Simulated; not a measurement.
# Simulated STM of Al(100)-(2x1)-Cu surface alloy, part 2 of 3

Aim: Tersoff-Hamann images and vacuum spectra of Al(100)-(2x1)-Cu surface alloy.

Plane-wave DFT, PBE-D3(BJ), built-in PAW (the session's first sound run).

So far, work function, upper face (eV): step 2 (relaxation) 4.40.

## Step 3: Images and spectra

This step: plane-wave DFT, PBE-D3(BJ), built-in PAW; Tersoff-Hamann images.

In the Tersoff-Hamann model the current follows the density of the states between the Fermi level and the bias, at the tip's place. That density is a faint tail, so the mesh is dense, empty bands are added and converged tightly, and narrow windows give the spectrum.

The input, input.yaml:

```yaml
crystal:
  lattice:
    - [5.7275649276, 0.0, 0.0]
    - [0.0, 2.8637824638, 0.0]
    - [0.0, 0.0, 23.551]
  atoms:
    - { symbol: Al, position: [0.25, 0.5, 0.3609188569] }
    - { symbol: Al, position: [0.75, 0.5, 0.3609188569] }
    - { symbol: Al, position: [0.0, 0.0, 0.446902467] }
    - { symbol: Al, position: [0.5, 0.0, 0.446902467] }
    - { symbol: Al, position: [0.2441845787, 0.5, 0.5354228688] }
    - { symbol: Al, position: [0.7558154213, 0.5, 0.5354228688] }
    - { symbol: Al, position: [0.0, 0.0, 0.6216422204] }
    - { symbol: Cu, position: [0.5, 0.0, 0.5984044488] }
kpoints:
  mp_grid: { grid: [10, 20, 1] }
hamiltonian:
  xc: pbe
  dispersion: d3bj
scf:
  occupations: { method: fermi_dirac, width: 0.05 }
  convergence: { dr2_threshold: 1.0e-09 }
  n_extra_bands: 18
efield:
  axis: 3
  dipole_correction: true
  ramp_position: 0.97
  ramp_width: 0.06
output:
  band_densities:
    - { e_range: [-0.05, 0] }
    - { e_range: [-0.4, 0] }
    - { e_range: [-1.2, 0] }
    - { e_range: [0, 0.05] }
    - { e_range: [0, 0.4] }
    - { e_range: [0, 1.2] }
    - { e_range: [-2.0, -1.8] }
    - { e_range: [-1.8, -1.6] }
    - { e_range: [-1.6, -1.4] }
    - { e_range: [-1.4, -1.2] }
    - { e_range: [-1.2, -1.0] }
    - { e_range: [-1.0, -0.8] }
    - { e_range: [-0.8, -0.6] }
    - { e_range: [-0.6, -0.4] }
    - { e_range: [-0.4, -0.2] }
    - { e_range: [-0.2, 0.0] }
    - { e_range: [0.0, 0.2] }
    - { e_range: [0.2, 0.4] }
    - { e_range: [0.4, 0.6] }
    - { e_range: [0.6, 0.8] }
    - { e_range: [0.8, 1.0] }
    - { e_range: [1.0, 1.2] }
    - { e_range: [1.2, 1.4] }
    - { e_range: [1.4, 1.6] }
    - { e_range: [1.6, 1.8] }
    - { e_range: [1.8, 2.0] }
  band_residual_tolerance: 0.0001
  dos: { projected: true, e_range: [-5, 4] }
  write_potential: true
  write_density: true
  volumetric_format: npy
```

Command:

```sh
> dft run input.yaml --threads 2 --pin off --max-ram 3072MiB --backend cpu --events-out ev --progress --plain --runs-dir out
```

Numbers of over 12 decimals in the logs are rounded to 6 here.

The program printed:

```text
[...]
Crystal: 8 atoms, lattice volume = 386.295 Å³
Basis set: ecut = 420 eV, 7573 PW (Γ)
Bands: 38, of which v1, the nominal top of the filled ones, is band 20 counted from 1 (19 counted from 0)
Symmetry: 4 space group operations
[...]
k-points: 66 of 200
[...]
SCF iter   1: F=—  HF=-10387.712843 eV  |F-HF|=—  |Δ(HF+E_count)|=         —  Δρ=1.93e-3  dr2=2.21e-1  ethr=1.77e-3  p=-0.018 e·Å  D=-8.36e-3 V/Å  ΔV_dip=0.20 eV  dr2_dipole=7.50e-2  V_vac-E_F(+/−)=4.35/4.15 eV  ⟨swp⟩=8.4  Hψ=14274  notcnv=0  defer=300
[...]
SCF iter   9: F=-10387.705798 eV  HF=-10387.705798 eV  |F-HF|=1.37e-9  |Δ(HF+E_count)|=   6.38e-9  Δρ=1.91e-7  dr2=1.80e-10  ethr=2.50e-12  p=-0.005 e·Å  D=-2.21e-3 V/Å  ΔV_dip=0.05 eV  dr2_dipole=7.23e-13  V_vac-E_F(+/−)=4.39/4.34 eV  ⟨swp⟩=25.8  Hψ=17619  notcnv=0
SCF 1 converged in 9 iterations: F = -10387.705798 eV  dr2 = 1.80e-10
[...]
SCF converged after 9 iterations
Free energy (F): -10387.705798 eV
[...]
Internal energy: -10387.676982 eV  (E = F + TS)
E sigma→0 (E₀):  -10387.691390 eV
Entropy (-TS):   -0.028816 eV (-3.602 meV/atom)
Fermi energy:    0.021359 eV
Dipole field:    D = -0.002214 V/Å  (p = -0.004726 e·Å, saw-weighted, corrected)
Work function:   Φ+ = 4.3912 eV   Φ− = 4.3391 eV
[...]
--- Band table (eV; the first three rows and the last of 66) ---
  k-point 0: bands = [... 16 lower, -2.7871, -2.2651, -1.7578, -1.2718, 0.6455, 1.0689, 1.8294, 3.3424, ... 14 higher]
  k-point 1: bands = [... 16 lower, -2.7842, -2.2047, -1.7227, -1.2314, 0.6870, 1.1140, 1.8695, 3.3889, ... 14 higher]
  k-point 2: bands = [... 16 lower, -2.7672, -2.0399, -1.6170, -1.1100, 0.8111, 1.2478, 1.9853, 3.4603, ... 14 higher]
  k-point 65: bands = [... 16 lower, -2.1243, -1.4069, -1.3292, -0.8616, -0.2939, 1.1300, 1.4708, 1.9656, ... 14 higher]
--- Band densities, each state counted as filled ---
  window                                       electrons  max residual (eV)  cut levels
  e_range: [-0.05, 0]                           0.200000             8.8e-6           0
  e_range: [-0.4, 0]                            1.470000             8.8e-6           0
  e_range: [-1.2, 0]                            4.350000             8.8e-6           0
  e_range: [0, 0.05]                            0.160000             1.1e-5           0
  e_range: [0, 0.4]                             1.340000             4.9e-5           0
  e_range: [0, 1.2]                             4.240000             4.9e-5           0
  e_range: [-2, -1.8]                           0.390000             5.1e-6           0
  e_range: [-1.8, -1.6]                         0.800000             5.0e-6           0
  e_range: [-1.6, -1.4]                         0.730000             5.6e-6           0
  e_range: [-1.4, -1.2]                         0.720000             5.5e-6           0
  e_range: [-1.2, -1]                           0.620000             5.3e-6           0
  e_range: [-1, -0.8]                           0.760000             5.5e-6           0
  e_range: [-0.8, -0.6]                         0.780000             5.6e-6           0
  e_range: [-0.6, -0.4]                         0.720000             4.8e-6           0
  e_range: [-0.4, -0.2]                         0.710000             5.9e-6           0
  e_range: [-0.2, 0]                            0.760000             8.8e-6           0
  e_range: [0, 0.2]                             0.600000             4.6e-5           0
  e_range: [0.2, 0.4]                           0.740000             4.9e-5           0
  e_range: [0.4, 0.6]                           0.630000             3.4e-5           0
  e_range: [0.6, 0.8]                           0.710000             3.5e-5           0
  e_range: [0.8, 1]                             0.740000             3.3e-5           0
  e_range: [1, 1.2]                             0.820000             3.4e-5           0
  e_range: [1.2, 1.4]                           0.900000             3.4e-5           0
  e_range: [1.4, 1.6]                           0.750000             3.1e-5           0
  e_range: [1.6, 1.8]                           0.580000             3.4e-5           0
  e_range: [1.8, 2]                             0.660000             2.5e-5           0
```

Elapsed: 2 min, on 2 threads of Arm Neoverse N1, shared host; peak memory 1.3 GiB; 3.9 min of CPU time.

The column dr2 measures how far the density is from self-consistency, as an energy; F and HF (Harris–Foulkes) agree once it is small.

Numbers from this step:

| Property | Result |
| --- | --- |
| energy at zero smearing | -10387.6914 eV |
| work function, upper face | 4.391 eV |
| work function, lower face | 4.339 eV |
| dipole along the normal | -0.004726 e·Å |
| decay constant at -0.05 V | 1.240 Å⁻¹ |
| decay constant at -0.4 V | 1.204 Å⁻¹ |
| decay constant at -1.2 V | 1.202 Å⁻¹ |
| decay constant at +0.05 V | 1.142 Å⁻¹ |
| decay constant at +0.4 V | 1.171 Å⁻¹ |
| decay constant at +1.2 V | 1.170 Å⁻¹ |
| step between the vacuum levels | 0.05214 eV |

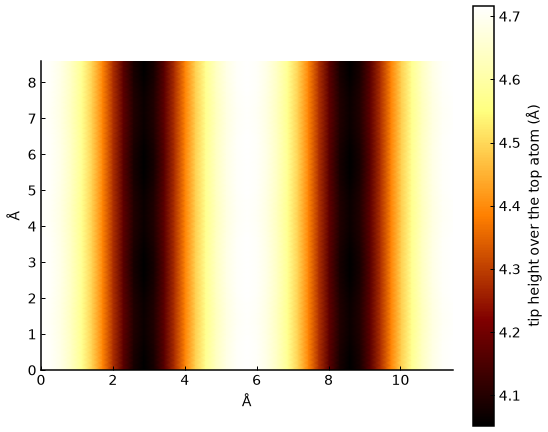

Tip height over the top atom over a1 and a2. Constant current at the density 2.203e-07 e/Å^3, sample bias +0.05 V. The cell is repeated, with its origin at the lower left corner.

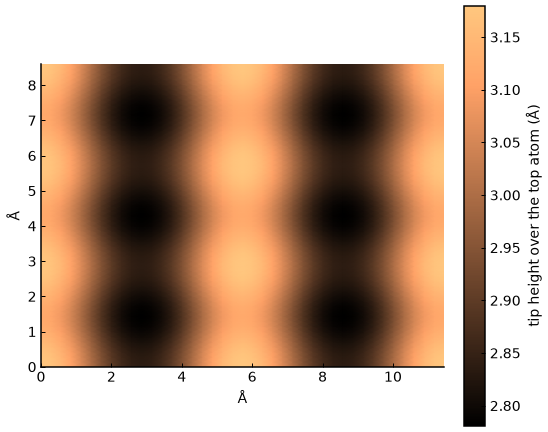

Tip height over the top atom over a1 and a2. Constant current at the density 9.355e-05 e/Å^3, sample bias +0.4 V. The cell is repeated, with its origin at the lower left corner.

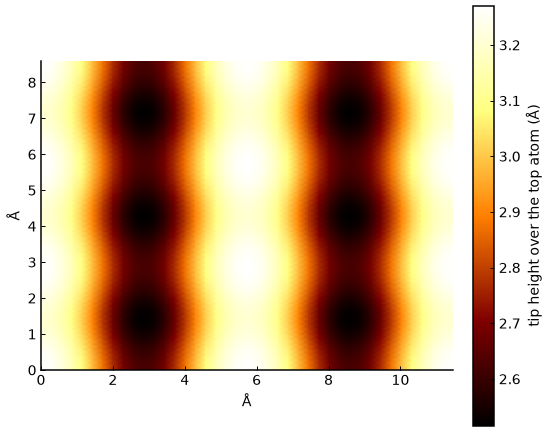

Tip height over the top atom over a1 and a2. Constant current at the density 1.013e-04 e/Å^3, sample bias -0.4 V. The cell is repeated, with its origin at the lower left corner.

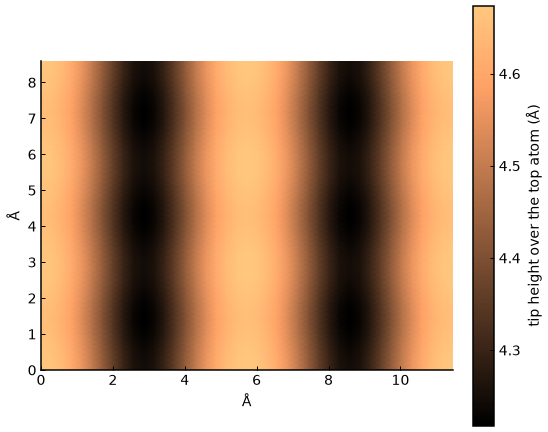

Tip height over the top atom over a1 and a2. Constant current at the density 2.805e-06 e/Å^3, sample bias -0.4 V. The cell is repeated, with its origin at the lower left corner.

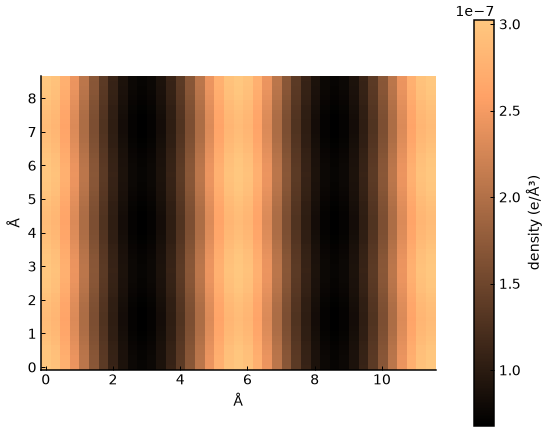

Density over a1 and a2. Constant height 4.5 Å over the top atom, sample bias -0.05 V. The cell is repeated, with its origin at the lower left corner.

Table of local density of states 4 A over the top atom by energy, zero at the Fermi level; values in e/(Å³ eV):

| energy (eV) | mean over the cell | over Cu (atom 8) | over Al (atom 7) |
| --- | --- | --- | --- |
| -1.90 | 2.4e-6 | 2.6e-6 | 2.4e-6 |
| -1.70 | 6.3e-6 | 4.4e-6 | 9.5e-6 |
| -1.50 | 1.3e-5 | 5.1e-6 | 2.3e-5 |
| -1.30 | 2.4e-5 | 1.1e-5 | 4.2e-5 |
| -1.10 | 2.1e-5 | 9.1e-6 | 3.7e-5 |
| -0.90 | 2.4e-5 | 1.3e-5 | 4.0e-5 |
| -0.70 | 4.4e-5 | 2.0e-5 | 7.6e-5 |
| -0.50 | 2.7e-5 | 1.6e-5 | 4.1e-5 |
| -0.30 | 2.2e-5 | 1.1e-5 | 3.6e-5 |
| -0.10 | 2.6e-5 | 1.3e-5 | 4.3e-5 |
| -0.03 | 1.2e-5 | 4.6e-6 | 2.3e-5 |
| 0.03 | 1.4e-5 | 4.9e-6 | 2.5e-5 |
| 0.10 | 1.9e-5 | 1.5e-5 | 2.5e-5 |
| 0.30 | 2.7e-5 | 2.2e-5 | 3.6e-5 |
| 0.50 | 3.3e-5 | 3.4e-5 | 3.6e-5 |
| 0.70 | 3.4e-5 | 3.1e-5 | 4.3e-5 |
| 0.90 | 2.6e-5 | 2.2e-5 | 3.3e-5 |
| 1.10 | 4.1e-5 | 4.1e-5 | 5.8e-5 |
| 1.30 | 3.3e-5 | 2.7e-5 | 5.2e-5 |
| 1.50 | 5.9e-5 | 2.1e-5 | 1.2e-4 |
| 1.70 | 4.8e-5 | 2.9e-5 | 8.9e-5 |
| 1.90 | 1.8e-4 | 1.1e-4 | 2.7e-4 |

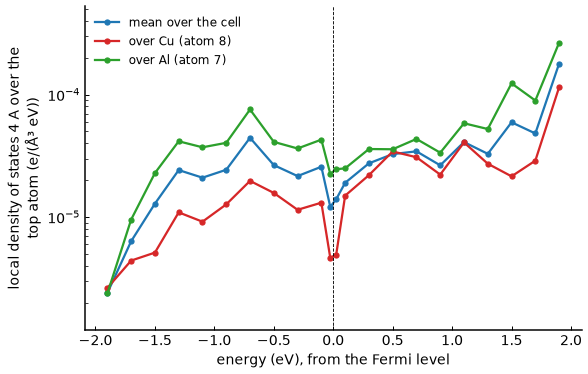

Local density of states 4 A over the top atom against energy.

States from 0 to 0.4 eV. Planar mean of the window's density against height over the top atom:

```csv
height over the top atom (Å),planar mean of the window's density (e/Å³)
1.50,0.00231
1.75,0.00142
2.00,8.5e-4
2.25,5.0e-4
2.50,2.9e-4
2.75,1.6e-4
3.00,9.4e-5
3.25,5.3e-5
3.50,3.0e-5
3.75,1.7e-5
4.00,9.3e-6
4.25,5.2e-6
4.50,2.9e-6
4.75,1.6e-6
5.00,8.7e-7
5.25,4.8e-7
5.50,2.6e-7
5.75,1.5e-7
6.00,8.0e-8
6.25,4.4e-8
6.50,2.5e-8
6.75,1.4e-8
7.00,7.7e-9
```

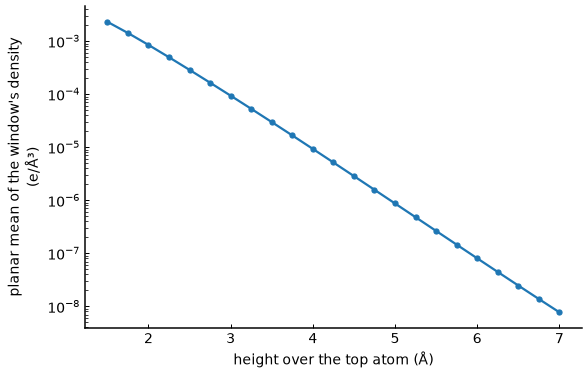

Planar mean of the window's density, plotted against height over the top atom.

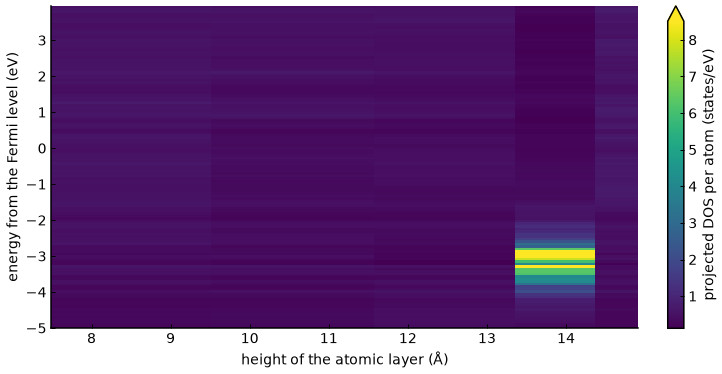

Projected DOS per atom over height of the atomic layer and energy from the Fermi level. Layers: Al2 Al2 Al2 Cu Al from below.

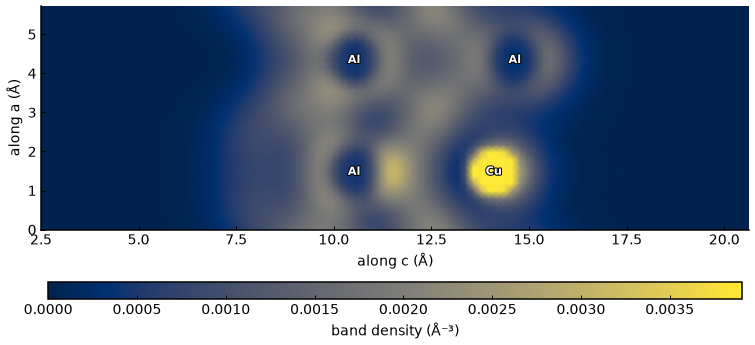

Band density in the ca plane at fractional y = 0.000, with atoms of Al and Cu within 0.2 Å of it. The map starts off the cell's origin, so that atoms lie inside it. The far vacuum is left out of the map.

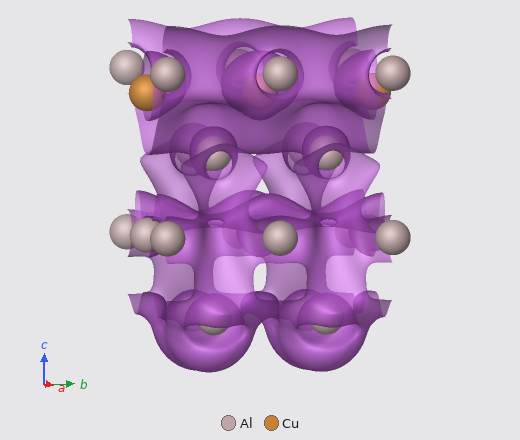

Surface of band density = 0.0012 Å⁻³, which holds about 70 % of the integral of its size. 1×2×1 cells are drawn.

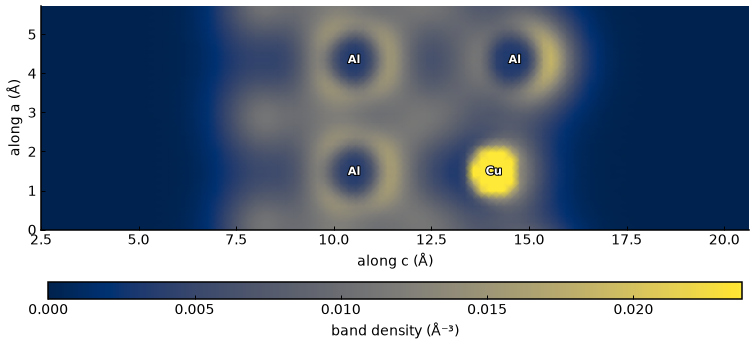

Band density in the ca plane at fractional y = 0.000, with atoms of Al and Cu within 0.2 Å of it. The map starts off the cell's origin, so that atoms lie inside it. The far vacuum is left out of the map.

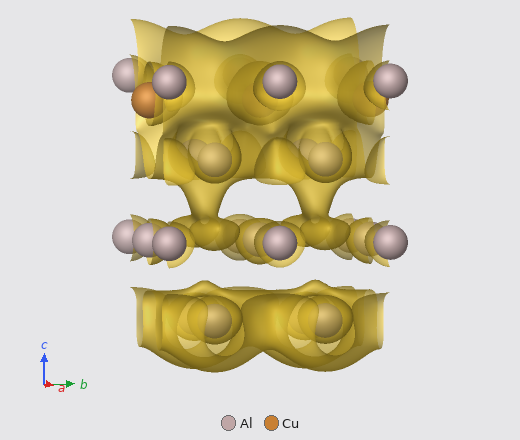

Surface of band density = 0.0091 Å⁻³, which holds about 70 % of the integral of its size. 1×2×1 cells are drawn.

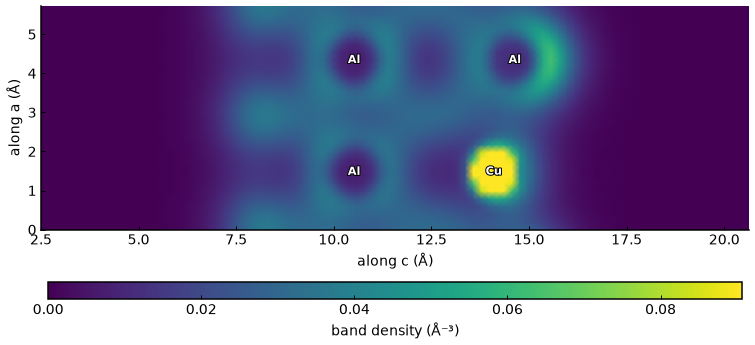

Band density in the ca plane at fractional y = 0.000, with atoms of Al and Cu within 0.2 Å of it. The map starts off the cell's origin, so that atoms lie inside it. The far vacuum is left out of the map.

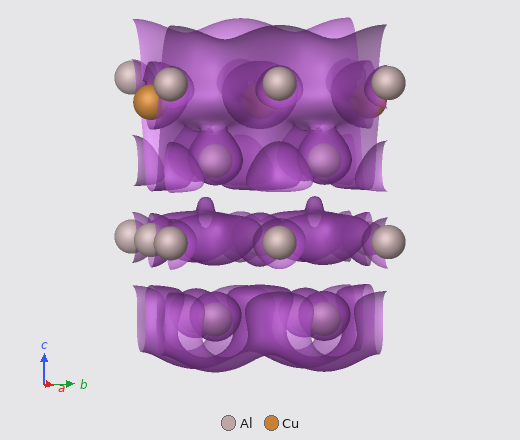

Surface of band density = 0.026 Å⁻³, which holds about 70 % of the integral of its size. 1×2×1 cells are drawn.

By hand: a state at energy E under a flat barrier decays with κ = 0.512 √(barrier in eV) Å⁻¹. For the window at +0.05 V the mean barrier is 4.39 − (+0.03) = 4.37 eV, so κ = 1.07 Å⁻¹ for states at the zone centre; the fit gives 1.14 Å⁻¹. It is larger, as for states with momentum along the surface, which decay faster.

Over the biases and setpoints the corrugation runs from 0.11 to 0.86 Å.

(Continued in part 3 of 3.)

[Logs are printed without paths, hosts, clocks, repeated set-up lines and the standing remarks that a program may print on its own settings, such as how far it seeks lower states.]

[Hosts, paths, dates, database ids (printed as entryN), source tags and the programs' standing remarks are cut or masked in the printed files.]
